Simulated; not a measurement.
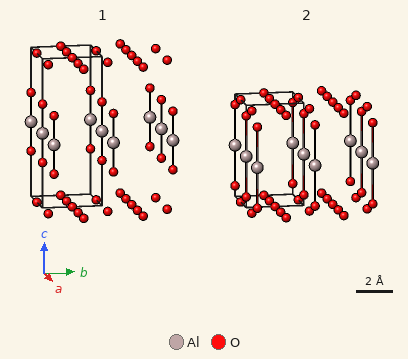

Two geometries of solid AlO₅ (a generated structure, set up in P4/mmm) (coarse preliminary run), drawn at one scale. One is the start of a relaxation, the other its converged end. A ball-and-stick model of the cell of the calculation, repeated 2 × 2 × 1 with one cell outlined, seen slightly off an axis.

Method: DFT PBE, scalar-relativistic, plane waves, PAW. (plane-wave cutoff 420 eV; k-point mesh 6 × 6 × 4; occupations gaussian; smearing width 0.1 eV; no spin polarisation; cell and atoms relaxed; force threshold 0.04 eV/Å; at most 70 steps)

Which of the two is the end point?

Structure 1 is the relaxed one. The largest moves relative to the cell, 1.70 Å, are those of O atoms. Al stays in place. The volume changes by +54.8 %, with a = b 3.271 → 3.371 Å (+3.1 %), c 5.806 → 8.461 Å (+45.7 %). Near-neighbour distances that change, for instance: O–O 1.198 → 5.143 Å, O–O 1.742 → 3.075 Å, Al–O 2.304 → 1.659 Å. Near contacts open: O–O (1.20 → 5.14 Å). The space group stays P4/mmm (No. 123). After 27 accepted moves (34 points after the start) the energy has fallen by 9.904 eV per cell of the calculation. The largest force component goes from 13 to 0.0097 eV/Å. The pressure goes from 77.50 to 0.07 GPa. The line search rejected the trial step at point 13 of the run, counted from 0. The SCF was repeated 6 times at an unchanged geometry on a basis and grid sized afresh for the cell, which shifted the energy by 0.331 eV per cell of the calculation at most. Cost: 6.2 min on 1 thread of Intel(R) Xeon(R) Processor @ 2.50GHz (Skylake/Cascade Lake) (shared host), peak memory 0.39 GiB.

Limits of the set-up: an odd number of electrons was run without spin polarisation, which fails if the electron would localise.
